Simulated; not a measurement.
# DyRuC: a trial structure relaxed, part 2 of 3

The task: take a trial cell of DyRuC to zero force and stress.

DFT PBE, scalar-relativistic, plane waves, PAW; 4f electrons in the core of a trivalent norm-conserving potential. The steps go on from the part before.

### Step 3. Coarse relaxation

Changes to input.yaml since step 2:

```diff
@@ -25 +25,6 @@
   eigenvalues: true
+relax:
+  adjacent_minimum: "off"
+  f_tol: 0.04
+  max_steps: 70
+  cell: { stress_tol: 0.4 }
```

The run is started by

```bash
$ dft run input.yaml --threads 1 --pin off --max-ram 2560MiB --backend cpu --events-out ev --progress --plain --runs-dir out
```

The program printed:

```text
Warning: RAYON_NUM_THREADS=1 ignored (pool sized by the plan → 1); use --threads N
Dy: read from a norm-conserving record beside PAW files; such a site has no one-centre terms, and under a hybrid no exact exchange with its core (scaled_semilocal), whatever hamiltonian.pseudopotentials.frozen_core_exchange says
Engine: dft, x86_64-unknown-linux-gnu
Pseudopotentials: kind: paw
Pseudopotential: Dy, nc, valence charge 11, recommended cutoff 625.861884 eV (normal), <dir>
Pseudopotential: Ru, paw, valence charge 16, recommended cutoff 420 eV (normal), Ru.paw
Pseudopotential: C, paw, valence charge 4, recommended cutoff 420 eV (normal), C.paw
Functional definition: PBE
  parameter kappa = 0.804
  parameter beta = 0.06672455060314922
  exchange = pbe_x(kappa = kappa, mu = beta*pi^2/3)
  correlation = pbe_c(beta = beta)
Crystal: 3 atoms, lattice volume = 62.944 Å³
Basis set: ecut = 630 eV, 2221 PW (Γ), exchange–correlation on 72×72×80 points (8 copies of the dense FFT grid, shifted against one another)
Bands: 20, of which v1, the nominal top of the filled ones, is band 16 counted from 1 (15 counted from 0)
Symmetry: 12 space group operations
Space group: P-6m2 (ITA 187), of the structure as read, at distance tolerance 4.0e-5 Å
k-points: 21 of 144 (time reversal used)
Non-local potential: Dy, projectors of the file, l = 0: 2, l = 1: 2, l = 2: 2, l = 3: 1
Non-local potential: Ru, projectors of the file, l = 0: 3, l = 1: 2, l = 2: 2, l = 3: 1
Non-local potential: C, projectors of the file, l = 0: 2, l = 1: 2, l = 2: 1
PAW form: soft (Blöchl's): semilocal exchange-correlation on the pseudo side does not see the compensation charge
PAW one-centre angular grid: Ru, 590 points (default); XC on 64 Gauss nodes
PAW one-centre angular grid: C, 110 points (default); XC on 64 Gauss nodes
Initial density: superposition of atomic densities (chi_scale 0.1, normalization cell, long waves kept (reshape's long-wave potential 0.00 eV rms))
Initial wavefunctions: pseudopotential atomic-orbital guess
Functional: x = pbe(κ = 0.804, μ = 0.2195149727645171), c = pbe(β = 0.06672455060314922)
SCF iter   1: F=—  HF=-7316.536857 eV  |F-HF|=—  |Δ(HF+E_count)|=         —  Δρ=2.21e-1  dr2=6.54e1  ethr=3.10e-3  ⟨swp⟩=5.9  Hψ=1891  notcnv=0
preconditioner: auto → Kerker (q_TF=auto, 2.425 Å⁻¹)  [metal: Δε(μ)=0.075 eV  Ē_g=5.862 eV  σ=0.100 eV  W_gap=0.39  n_scr=20 (ndim 8)  ℏωp=18.1 eV  f_vac=0.000  D(μ)=3.72/eV (n_scr^D=28)]
SCF iter   2: F=—  HF=-7309.829798 eV  |F-HF|=—  |Δ(HF+E_count)|=    6.71e0  Δρ=7.95e-2  dr2=8.08e0  ethr=3.10e-3  ⟨swp⟩=4.0  Hψ=1201  notcnv=0  defer=2
SCF iter   3: F=—  HF=-7309.022459 eV  |F-HF|=—  |Δ(HF+E_count)|=   8.07e-1  Δρ=2.31e-2  dr2=2.75e-1  ethr=3.10e-3  ⟨swp⟩=3.4  Hψ=998  notcnv=0  defer=7
SCF iter   4: F=—  HF=-7309.002965 eV  |F-HF|=—  |Δ(HF+E_count)|=   1.95e-2  Δρ=6.61e-3  dr2=6.29e-2  ethr=8.87e-4  ⟨swp⟩=3.0  Hψ=775  notcnv=0  defer=7
SCF iter   5: F=—  HF=-7308.997386 eV  |F-HF|=—  |Δ(HF+E_count)|=   5.58e-3  Δρ=2.90e-3  dr2=1.24e-2  ethr=2.03e-4  ⟨swp⟩=1.9  Hψ=562  notcnv=0  defer=7
SCF iter   6: F=—  HF=-7308.996215 eV  |F-HF|=—  |Δ(HF+E_count)|=   1.17e-3  Δρ=5.89e-4  dr2=3.15e-4  ethr=3.99e-5  ⟨swp⟩=2.2  Hψ=594  notcnv=0  defer=7
SCF iter   7: F=—  HF=-7308.996255 eV  |F-HF|=—  |Δ(HF+E_count)|=   3.99e-5  Δρ=2.27e-4  dr2=5.44e-5  ethr=1.02e-6  ⟨swp⟩=2.4  Hψ=781  notcnv=0  defer=7
SCF iter   8: F=—  HF=-7308.996261 eV  |F-HF|=—  |Δ(HF+E_count)|=   5.95e-6  Δρ=1.26e-4  dr2=1.77e-5  ethr=1.76e-7  ⟨swp⟩=2.5  Hψ=661  notcnv=0  defer=7
SCF iter   9: F=—  HF=-7308.996260 eV  |F-HF|=—  |Δ(HF+E_count)|=   1.42e-6  Δρ=2.83e-5  dr2=8.93e-7  ethr=5.70e-8  ⟨swp⟩=2.0  Hψ=544  notcnv=0  defer=7
SCF iter  10: F=-7308.996260 eV  HF=-7308.996260 eV  |F-HF|=1.51e-8  |Δ(HF+E_count)|=   4.74e-8  Δρ=4.97e-6  dr2=2.84e-8  ethr=3.23e-10  ⟨swp⟩=11.2  Hψ=2528  notcnv=0
SCF 1 converged in 10 iterations: F = -7308.996260 eV  dr2 = 2.84e-8
relax step   1: F+E_penalty+E_count = -7308.99625961 eV  Δ(F+E_penalty+E_count) = +0.000e0 eV  max|allowed force component| = 8.635e-17 eV/Å  Δτ_max = 0.0000 Å  P = -11.006 GPa  Ω = 62.944 Å³  (10 SCF iters, dr2 threshold 1.00e-7 eV, accepted)
Crystal: 3 atoms, lattice volume = 60.033 Å³
Basis set: ecut = 630 eV, 2135 PW (Γ), exchange–correlation on 72×72×80 points (8 copies of the dense FFT grid, shifted against one another)
Initial density: handed on by an earlier stage of this run
Initial wavefunctions: those handed on with the density
iter 1 solved again at ethr=4.29e-4 eV; its pass at ethr=3.10e-3 eV (dr2=1.33e-1 eV) is discarded
SCF iter   1: F=—  HF=-7309.638645 eV  |F-HF|=—  |Δ(HF+E_count)|=         —  Δρ=1.60e-2  dr2=1.33e-1  ethr=4.29e-4  ⟨swp⟩=1.7  Hψ=3080  notcnv=0
preconditioner: auto → Kerker (q_TF=auto, 2.444 Å⁻¹)  [metal: Δε(μ)=0.016 eV  Ē_g=5.502 eV  σ=0.100 eV  W_gap=0.09  n_scr=20 (ndim 8)  ℏωp=18.6 eV  f_vac=0.000  D(μ)=6.73/eV (n_scr^D=84)]
SCF iter   2: F=—  HF=-7309.622873 eV  |F-HF|=—  |Δ(HF+E_count)|=   1.58e-2  Δρ=8.14e-3  dr2=3.26e-2  ethr=4.29e-4  ⟨swp⟩=1.7  Hψ=467  notcnv=0
SCF iter   3: F=—  HF=-7309.616774 eV  |F-HF|=—  |Δ(HF+E_count)|=   6.10e-3  Δρ=9.76e-4  dr2=8.40e-4  ethr=1.05e-4  ⟨swp⟩=2.1  Hψ=658  notcnv=0
SCF iter   4: F=—  HF=-7309.616710 eV  |F-HF|=—  |Δ(HF+E_count)|=   6.40e-5  Δρ=3.67e-4  dr2=1.22e-4  ethr=2.71e-6  ⟨swp⟩=2.8  Hψ=786  notcnv=0
SCF iter   5: F=—  HF=-7309.616718 eV  |F-HF|=—  |Δ(HF+E_count)|=   7.95e-6  Δρ=1.64e-4  dr2=1.26e-5  ethr=3.92e-7  ⟨swp⟩=2.5  Hψ=659  notcnv=0
SCF iter   6: F=—  HF=-7309.616719 eV  |F-HF|=—  |Δ(HF+E_count)|=   1.17e-6  Δρ=3.67e-5  dr2=6.89e-7  ethr=4.07e-8  ⟨swp⟩=2.9  Hψ=793  notcnv=0
SCF iter   7: F=-7309.616720 eV  HF=-7309.616720 eV  |F-HF|=6.28e-8  |Δ(HF+E_count)|=   5.39e-7  Δρ=1.42e-5  dr2=1.40e-7  ethr=9.68e-10  ⟨swp⟩=9.0  Hψ=2234  notcnv=0
SCF 2 converged in 7 iterations: F = -7309.616720 eV  dr2 = 1.40e-7
relax step   2: F+E_penalty+E_count = -7309.61671970 eV  Δ(F+E_penalty+E_count) = -6.205e-1 eV  max|allowed force component| = 1.912e-16 eV/Å  Δτ_max = 0.0000 Å  P = -6.519 GPa  Ω = 60.033 Å³  energy of the carried Pulay correction = +1.038e-3 eV  (7 SCF iters, dr2 threshold 3.00e-7 eV, accepted)
Crystal: 3 atoms, lattice volume = 58.263 Å³
Basis set: ecut = 630 eV, 2111 PW (Γ), exchange–correlation on 72×72×80 points (8 copies of the dense FFT grid, shifted against one another)
iter 1 solved again at ethr=1.82e-4 eV; its pass at ethr=3.10e-3 eV (dr2=5.64e-2 eV) is discarded
SCF iter   1: F=—  HF=-7310.152357 eV  |F-HF|=—  |Δ(HF+E_count)|=         —  Δρ=1.42e-2  dr2=5.71e-2  ethr=1.82e-4  ⟨swp⟩=2.3  Hψ=3154  notcnv=0
preconditioner: auto → Kerker (q_TF=auto, 2.456 Å⁻¹)  [metal: Δε(μ)=0.057 eV  Ē_g=5.824 eV  σ=0.100 eV  W_gap=0.29  n_scr=20 (ndim 8)  ℏωp=18.8 eV  f_vac=0.000  D(μ)=1.85/eV (n_scr^D=20)]
SCF iter   2: F=—  HF=-7310.142390 eV  |F-HF|=—  |Δ(HF+E_count)|=   9.97e-3  Δρ=7.95e-3  dr2=2.30e-2  ethr=1.82e-4  ⟨swp⟩=1.2  Hψ=449  notcnv=0
SCF iter   3: F=—  HF=-7310.136219 eV  |F-HF|=—  |Δ(HF+E_count)|=   6.17e-3  Δρ=1.20e-3  dr2=1.16e-3  ethr=7.42e-5  ⟨swp⟩=2.2  Hψ=675  notcnv=0
SCF iter   4: F=—  HF=-7310.136164 eV  |F-HF|=—  |Δ(HF+E_count)|=   5.50e-5  Δρ=4.85e-4  dr2=2.15e-4  ethr=3.75e-6  ⟨swp⟩=2.4  Hψ=727  notcnv=0
SCF iter   5: F=—  HF=-7310.136145 eV  |F-HF|=—  |Δ(HF+E_count)|=   1.86e-5  Δρ=1.57e-4  dr2=2.72e-5  ethr=6.94e-7  ⟨swp⟩=2.4  Hψ=678  notcnv=0
SCF iter   6: F=—  HF=-7310.136159 eV  |F-HF|=—  |Δ(HF+E_count)|=   1.36e-5  Δρ=4.56e-5  dr2=1.18e-6  ethr=8.78e-8  ⟨swp⟩=2.4  Hψ=701  notcnv=0
SCF iter   7: F=-7310.136160 eV  HF=-7310.136160 eV  |F-HF|=9.95e-9  |Δ(HF+E_count)|=   1.60e-6  Δρ=1.22e-5  dr2=8.76e-8  ethr=9.68e-10  ⟨swp⟩=9.3  Hψ=2323  notcnv=0
SCF 3 converged in 7 iterations: F = -7310.136160 eV  dr2 = 8.76e-8
relax step   3: F+E_penalty+E_count = -7310.13616038 eV  Δ(F+E_penalty+E_count) = -5.194e-1 eV  max|allowed force component| = 1.974e-16 eV/Å  Δτ_max = 0.0000 Å  P = -1.064 GPa  Ω = 58.263 Å³  energy of the carried Pulay correction = +1.682e-3 eV  (7 SCF iters, dr2 threshold 3.00e-7 eV, accepted)
Crystal: 3 atoms, lattice volume = 58.299 Å³
Basis set: ecut = 630 eV, 2109 PW (Γ), exchange–correlation on 72×72×80 points (8 copies of the dense FFT grid, shifted against one another)
iter 1 solved again at ethr=3.03e-4 eV; its pass at ethr=3.10e-3 eV (dr2=9.38e-2 eV) is discarded
SCF iter   1: F=—  HF=-7310.360548 eV  |F-HF|=—  |Δ(HF+E_count)|=         —  Δρ=1.14e-2  dr2=9.63e-2  ethr=3.03e-4  ⟨swp⟩=2.3  Hψ=3179  notcnv=0
preconditioner: auto → Resta (q_TF=auto, 2.456 Å⁻¹)  ε∞=10.5  [insulator: Δε(μ)=0.198 eV  Ē_g=6.107 eV  σ=0.100 eV  W_gap=0.82  n_scr=20 (ndim 8)  ℏωp=18.8 eV  f_vac=0.013  D(μ)=0.15/eV (n_scr^D=0)  ε∞_Penn≈10.5]
SCF iter   2: F=—  HF=-7310.347299 eV  |F-HF|=—  |Δ(HF+E_count)|=   1.32e-2  Δρ=6.77e-3  dr2=2.31e-2  ethr=3.03e-4  ⟨swp⟩=2.4  Hψ=620  notcnv=0
SCF iter   3: F=—  HF=-7310.345100 eV  |F-HF|=—  |Δ(HF+E_count)|=   2.20e-3  Δρ=3.09e-3  dr2=6.73e-3  ethr=7.44e-5  ⟨swp⟩=2.3  Hψ=604  notcnv=0
SCF iter   4: F=—  HF=-7310.344200 eV  |F-HF|=—  |Δ(HF+E_count)|=   9.01e-4  Δρ=1.34e-3  dr2=1.19e-3  ethr=2.17e-5  ⟨swp⟩=1.8  Hψ=532  notcnv=0
SCF iter   5: F=—  HF=-7310.343989 eV  |F-HF|=—  |Δ(HF+E_count)|=   2.11e-4  Δρ=3.11e-4  dr2=1.14e-4  ethr=3.84e-6  ⟨swp⟩=2.3  Hψ=682  notcnv=0
SCF iter   6: F=—  HF=-7310.343981 eV  |F-HF|=—  |Δ(HF+E_count)|=   7.49e-6  Δρ=7.57e-5  dr2=5.20e-6  ethr=3.69e-7  ⟨swp⟩=2.4  Hψ=733  notcnv=0
SCF iter   7: F=—  HF=-7310.343983 eV  |F-HF|=—  |Δ(HF+E_count)|=   1.47e-6  Δρ=2.38e-5  dr2=6.48e-7  ethr=1.68e-8  ⟨swp⟩=2.7  Hψ=748  notcnv=0
SCF iter   8: F=-7310.343983 eV  HF=-7310.343983 eV  |F-HF|=1.94e-8  |Δ(HF+E_count)|=   5.06e-7  Δρ=5.35e-6  dr2=1.26e-8  ethr=9.68e-10  ⟨swp⟩=8.9  Hψ=2230  notcnv=0
SCF 4 converged in 8 iterations: F = -7310.343983 eV  dr2 = 1.26e-8
relax step   4: F+E_penalty+E_count = -7310.34398348 eV  Δ(F+E_penalty+E_count) = -2.078e-1 eV  max|allowed force component| = 6.168e-17 eV/Å  Δτ_max = 0.0000 Å  P = +4.816 GPa  Ω = 58.299 Å³  energy of the carried Pulay correction = +1.636e-3 eV  (8 SCF iters, dr2 threshold 3.00e-7 eV, accepted)
Crystal: 3 atoms, lattice volume = 59.661 Å³
Basis set: ecut = 630 eV, 2121 PW (Γ), exchange–correlation on 72×72×80 points (8 copies of the dense FFT grid, shifted against one another)
iter 1 solved again at ethr=1.21e-4 eV; its pass at ethr=3.10e-3 eV (dr2=3.77e-2 eV) is discarded
SCF iter   1: F=—  HF=-7310.378924 eV  |F-HF|=—  |Δ(HF+E_count)|=         —  Δρ=6.26e-3  dr2=3.83e-2  ethr=1.21e-4  ⟨swp⟩=2.2  Hψ=2731  notcnv=0
preconditioner: auto → Resta (q_TF=auto, 2.446 Å⁻¹)  ε∞=10.9  [insulator: Δε(μ)=0.149 eV  Ē_g=5.925 eV  σ=0.100 eV  W_gap=0.67  n_scr=20 (ndim 8)  ℏωp=18.6 eV  f_vac=0.015  D(μ)=0.25/eV (n_scr^D=0)  ε∞_Penn≈10.9]
SCF iter   2: F=—  HF=-7310.375630 eV  |F-HF|=—  |Δ(HF+E_count)|=   3.29e-3  Δρ=4.21e-3  dr2=1.62e-2  ethr=1.21e-4  ⟨swp⟩=2.0  Hψ=620  notcnv=0
SCF iter   3: F=—  HF=-7310.373641 eV  |F-HF|=—  |Δ(HF+E_count)|=   1.99e-3  Δρ=1.06e-3  dr2=7.08e-4  ethr=5.23e-5  ⟨swp⟩=2.1  Hψ=526  notcnv=0
SCF iter   4: F=—  HF=-7310.373681 eV  |F-HF|=—  |Δ(HF+E_count)|=   4.07e-5  Δρ=6.57e-4  dr2=3.72e-4  ethr=2.29e-6  ⟨swp⟩=2.6  Hψ=774  notcnv=0
SCF iter   5: F=—  HF=-7310.373644 eV  |F-HF|=—  |Δ(HF+E_count)|=   3.77e-5  Δρ=1.88e-4  dr2=4.32e-5  ethr=1.20e-6  ⟨swp⟩=2.7  Hψ=667  notcnv=0
SCF iter   6: F=—  HF=-7310.373641 eV  |F-HF|=—  |Δ(HF+E_count)|=   2.15e-6  Δρ=5.78e-5  dr2=3.25e-6  ethr=1.39e-7  ⟨swp⟩=2.5  Hψ=618  notcnv=0
SCF iter   7: F=-7310.373643 eV  HF=-7310.373643 eV  |F-HF|=3.27e-8  |Δ(HF+E_count)|=   1.15e-6  Δρ=2.10e-5  dr2=2.74e-7  ethr=9.68e-10  ⟨swp⟩=7.0  Hψ=2549  notcnv=0
SCF 5 converged in 7 iterations: F = -7310.373643 eV  dr2 = 2.74e-7
relax step   5: F+E_penalty+E_count = -7310.37364256 eV  Δ(F+E_penalty+E_count) = -2.966e-2 eV  max|allowed force component| = 4.934e-17 eV/Å  Δτ_max = 0.0000 Å  P = +1.152 GPa  Ω = 59.661 Å³  energy of the carried Pulay correction = +1.121e-3 eV  (7 SCF iters, dr2 threshold 3.00e-7 eV, accepted)
Crystal: 3 atoms, lattice volume = 60.247 Å³
iter 1 solved again at ethr=2.53e-5 eV; its pass at ethr=3.10e-3 eV (dr2=7.84e-3 eV) is discarded
SCF iter   1: F=—  HF=-7310.376642 eV  |F-HF|=—  |Δ(HF+E_count)|=         —  Δρ=2.72e-3  dr2=8.11e-3  ethr=2.53e-5  ⟨swp⟩=2.0  Hψ=2486  notcnv=0
preconditioner: auto → Resta (q_TF=auto, 2.442 Å⁻¹)  ε∞=10.9  [insulator: Δε(μ)=0.197 eV  Ē_g=5.891 eV  σ=0.100 eV  W_gap=0.83  n_scr=20 (ndim 8)  ℏωp=18.5 eV  f_vac=0.014  D(μ)=0.21/eV (n_scr^D=0)  ε∞_Penn≈10.9]
SCF iter   2: F=—  HF=-7310.375970 eV  |F-HF|=—  |Δ(HF+E_count)|=   6.72e-4  Δρ=1.95e-3  dr2=3.45e-3  ethr=2.53e-5  ⟨swp⟩=2.0  Hψ=585  notcnv=0
SCF iter   3: F=—  HF=-7310.375564 eV  |F-HF|=—  |Δ(HF+E_count)|=   4.06e-4  Δρ=3.45e-4  dr2=8.09e-5  ethr=1.11e-5  ⟨swp⟩=2.2  Hψ=557  notcnv=0
SCF iter   4: F=—  HF=-7310.375562 eV  |F-HF|=—  |Δ(HF+E_count)|=   2.07e-6  Δρ=9.46e-5  dr2=1.04e-5  ethr=2.61e-7  ⟨swp⟩=3.0  Hψ=776  notcnv=0
SCF iter   5: F=—  HF=-7310.375562 eV  |F-HF|=—  |Δ(HF+E_count)|=   5.97e-7  Δρ=4.14e-5  dr2=2.56e-6  ethr=3.36e-8  ⟨swp⟩=2.1  Hψ=566  notcnv=0
SCF iter   6: F=—  HF=-7310.375563 eV  |F-HF|=—  |Δ(HF+E_count)|=   6.78e-7  Δρ=2.13e-5  dr2=3.04e-7  ethr=8.25e-9  ⟨swp⟩=3.0  Hψ=687  notcnv=0
SCF iter   7: F=-7310.375563 eV  HF=-7310.375563 eV  |F-HF|=4.62e-8  |Δ(HF+E_count)|=   4.27e-8  Δρ=7.80e-6  dr2=5.54e-8  ethr=9.68e-10  ⟨swp⟩=8.0  Hψ=2050  notcnv=0
SCF 6 converged in 7 iterations: F = -7310.375563 eV  dr2 = 5.54e-8
relax step   6: F+E_penalty+E_count = -7310.37556305 eV  Δ(F+E_penalty+E_count) = -1.920e-3 eV  max|allowed force component| = 1.727e-16 eV/Å  Δτ_max = 0.0000 Å  P = +0.074 GPa  Ω = 60.247 Å³  energy of the carried Pulay correction = +9.014e-4 eV  (7 SCF iters, dr2 threshold 3.00e-7 eV, accepted)
Basis set: ecut = 630 eV, 2121 PW (Γ), exchange–correlation on 72×72×64 points (8 copies of the dense FFT grid, shifted against one another)
Initial wavefunctions: pseudopotential atomic-orbital guess (no wavefunctions were taken with the density)
iter 1 solved again at ethr=1.16e-7 eV; its pass at ethr=3.10e-3 eV (dr2=3.59e-5 eV) is discarded
SCF iter   1: F=—  HF=-7310.377297 eV  |F-HF|=—  |Δ(HF+E_count)|=         —  Δρ=3.13e-4  dr2=3.26e-6  ethr=1.16e-7  ⟨swp⟩=5.3  Hψ=3592  notcnv=0
preconditioner: auto → Resta (q_TF=auto, 2.442 Å⁻¹)  ε∞=10.9  [insulator: Δε(μ)=0.221 eV  Ē_g=5.888 eV  σ=0.100 eV  W_gap=0.88  n_scr=20 (ndim 8)  ℏωp=18.5 eV  f_vac=0.013  D(μ)=0.24/eV (n_scr^D=0)  ε∞_Penn≈10.9]
SCF iter   2: F=—  HF=-7310.377527 eV  |F-HF|=—  |Δ(HF+E_count)|=   2.30e-4  Δρ=1.61e-4  dr2=8.77e-7  ethr=1.05e-8  ⟨swp⟩=2.4  Hψ=660  notcnv=0
SCF iter   3: F=—  HF=-7310.377607 eV  |F-HF|=—  |Δ(HF+E_count)|=   8.03e-5  Δρ=1.89e-5  dr2=3.24e-7  ethr=2.83e-9  ⟨swp⟩=2.0  Hψ=744  notcnv=0
SCF iter   4: F=—  HF=-7310.377607 eV  |F-HF|=—  |Δ(HF+E_count)|=   5.00e-8  Δρ=3.93e-6  dr2=6.45e-9  ethr=1.05e-9  ⟨swp⟩=2.3  Hψ=612  notcnv=0
SCF iter   5: F=-7310.377607 eV  HF=-7310.377607 eV  |F-HF|=1.37e-9  |Δ(HF+E_count)|=   1.86e-8  Δρ=1.36e-6  dr2=8.91e-10  ethr=6.19e-12  ⟨swp⟩=8.2  Hψ=2152  notcnv=0
SCF 7 converged in 5 iterations: F = -7310.377607 eV  dr2 = 8.91e-10
relax step   7: F+E_penalty+E_count = -7310.37760739 eV  Δ(F+E_penalty+E_count) = -2.044e-3 eV  max|allowed force component| = 1.110e-16 eV/Å  Δτ_max = 0.0000 Å  P = +0.133 GPa  Ω = 60.247 Å³  stress off target by 1.97e-1 GPa  SCF on the basis re-selected at this cell (its energy is not comparable with the rows above)  (5 SCF iters)
basis re-selected at this cell: Δ(F+E_penalty+E_count) = -2.044e-3 eV, ΔP = +0.059 GPa vs the last step (what re-selecting the basis moved, of the pressure what is left beyond the Pulay correction that the steps carried, after the strain that the cell walked since its last selection, with what the two solves' SCF thresholds leave and, on support functions, any second-order correction that the steps lacked; it is no measure of the basis error at this ecutwfc). The dense FFT grid was sized anew with the basis: this SCF ran on 36×36×32 points, the steps before it on 36×36×40, so part of this shift can come from that change (see relax.cell in the input reference). This SCF's stress stands 1.97e-1 GPa from its target on what of the cell is left free (relax.cell.stress_tol is 4.00e-1 GPa) and its largest allowed force component is 1.11e-16 eV/Å (relax.f_tol is 4.00e-2 eV/Å): within both
SCF converged after 5 iterations
Free energy (F): -7310.377607 eV
Harris-Foulkes:  -7310.377607 eV  (|F-HF|=1.37e-9)
Internal energy: -7310.376404 eV  (E = F + TS)
E sigma→0 (E₀):  -7310.377006 eV
Entropy (-TS):   -0.001204 eV (-0.401 meV/atom)
Fermi energy:    10.541298 eV
--- Per-component energies (eV) ---
  E_band       = -346.003478
  E_kinetic    = 888.286326
  E_local      = -2903.779411  (includes V_loc(G=0)·N_el)
  E_nonlocal   = 395.250265
  E_hartree    = 1000.035806
  E_xc         = -534.924287
  E_vxc        = -497.518392  (∫ρ·V_xc dr)
  E_paw        = -3559.843006  (= ΣΔE_a)
  E_vpaw       = -228.315329  (= ΣTr[D̂ρ^β])
  E_aug_tail   = 0.000076  (compensation charges beyond the density's cutoff)
  E_ewald      = -2595.402174
  E_smearing   = -0.001204  (= −TS)
  E_closure    = 0.000000  (closes the sum)
  Σ components = -7310.377607   (vs F -7310.377607, Δ=0.00e0)
--- Forces (eV/Å), atoms counted from 1 ---
  atom   1  Dy    -0.00000000    -0.00000000     0.00000000
  atom   2  Ru    -0.00000000     0.00000000     0.00000000
  atom   3  C      0.00000000     0.00000000     0.00000000
  max |Σ_I F_I| component: 1.11e-16 eV/Å
--- Stress (GPa, compression-positive) ---
        0.196672      -0.000000       0.000000
        0.000000       0.196672       0.000000
        0.000000       0.000000       0.005477
  P = ⅓ Tr σ = 0.1329 GPa (1.329 kbar)
--- Band table (eV; the first three rows and the last of 21) ---
  k-point 0: bands = ["-61.4168", "-36.2503", "-32.0481", "-31.1502", "-31.1502", "-12.0766", "-12.0766", "-11.9402", "-0.7332", "7.2034", "8.1007", "8.1007", "9.1332", "9.1332", "9.8412", "9.8412", "10.4285", "12.6934", "15.4517", "15.4517"]
  k-point 1: bands = ["-61.4168", "-36.2483", "-32.0494", "-31.1491", "-31.1491", "-12.0713", "-12.0713", "-12.0282", "-0.0346", "6.8141", "6.8141", "7.0937", "8.2979", "9.5442", "9.5442", "11.1896", "11.1896", "14.3082", "15.2968", "15.2968"]
  k-point 2: bands = ["-61.4169", "-36.2464", "-32.0507", "-31.1480", "-31.1480", "-12.1142", "-12.0660", "-12.0660", "1.0656", "5.0440", "6.2251", "6.2251", "8.8234", "9.2711", "9.2711", "13.0901", "13.0901", "14.3744", "14.6738", "14.6738"]
  k-point 20: bands = ["-61.4168", "-36.2403", "-32.0545", "-31.1510", "-31.1504", "-12.1736", "-12.1465", "-12.0892", "1.8026", "4.9108", "6.1734", "6.8540", "9.8889", "9.9167", "9.9776", "10.9802", "12.7025", "13.1372", "14.0266", "14.2485"]
--- Relaxed structure (6 steps of the walk, 6 accepted, 1 SCFs on fresh bases) ---
  F+E_penalty+E_count = -7310.37760739 eV   max|allowed force component| = 1.110e-16 eV/Å   (the final SCF, on the basis selected at the relaxed cell)
  cell:  # Å, volume = 60.2466 Å³
    - [4.251381901944546, 3.0347839313077267e-9, 0.0]
    - [-2.125690953600473, 3.681804726755988, 0.0]
    - [0.0, 0.0, 3.8489458418493108]
  atoms:
    - { symbol: Dy, position: [-2.4671622953265843e-17, -3.700743401630845e-17, 0.4999999999999999] }
    - { symbol: Ru, position: [0.6666666666666667, 0.3333333333333333, 0.0] }
    - { symbol: C, position: [0.6666666666666667, 0.3333333333333333, 0.4999999999999999] }
```

Run time: 40 s. Hardware: 1 thread of Intel Xeon at 2.70GHz, shared host; peak memory 0.37 GiB.

Step by step:

```
step  E - E(step 1) (eV/cell)  largest force component (eV/Å)  pressure (GPa)  volume (Å³)
   1                   0.0000                          0.0000          -11.01        62.94
   2                  -0.6205                          0.0000           -6.52        60.03
   3                  -1.1399                          0.0000           -1.06        58.26
   4                  -1.3477                          0.0000            4.82        58.30
   5                  -1.3774                          0.0000            1.15        59.66
   6                  -1.3793                          0.0000            0.07        60.25
   7                  -1.3813                          0.0000            0.13        60.25
```

Step 1 is the start. Step 7 repeats the geometry before it on a plane-wave basis chosen anew for that cell, so its energy need not be comparable with the rows above.

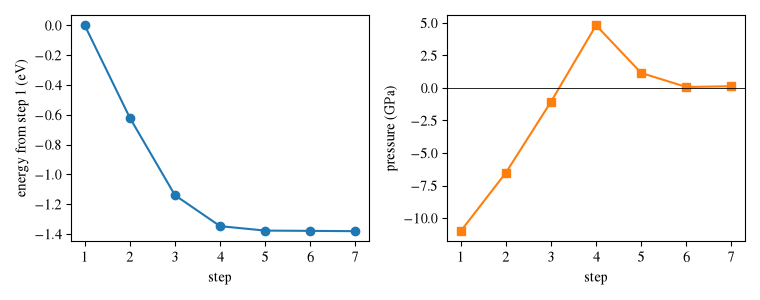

Energy and pressure along the relaxation.

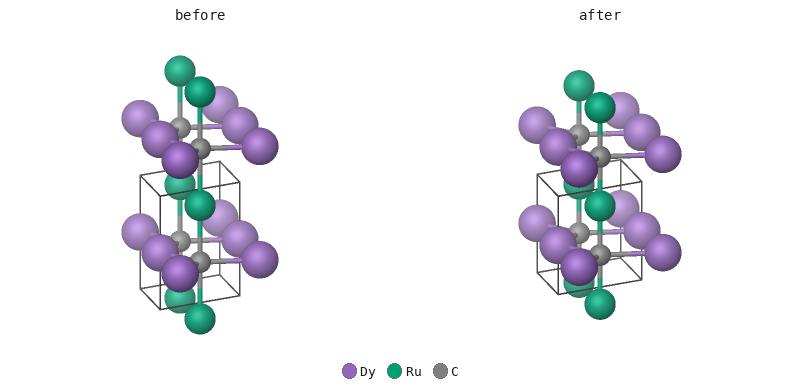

The structure before (left) and after (right) the relaxation, drawn at the same scale.

|  | before | after | change |
| --- | --- | --- | --- |
| a (Å) | 4.044 | 4.251 | +5.1 % |
| b (Å) | 4.044 | 4.251 | +5.1 % |
| c (Å) | 4.444 | 3.849 | -13.4 % |
| volume (Å³/atom) | 20.98 | 20.08 | -4.3 % |
| shortest distance (Å) | 2.222 | 1.924 | -13.4 % |
| space group (0.01 Å) | P-6m2 | P-6m2 | same |

Forces and stress were held to the start's 12 operations: a distortion of lower symmetry was not tested.

(Continued in part 3 of 3.)
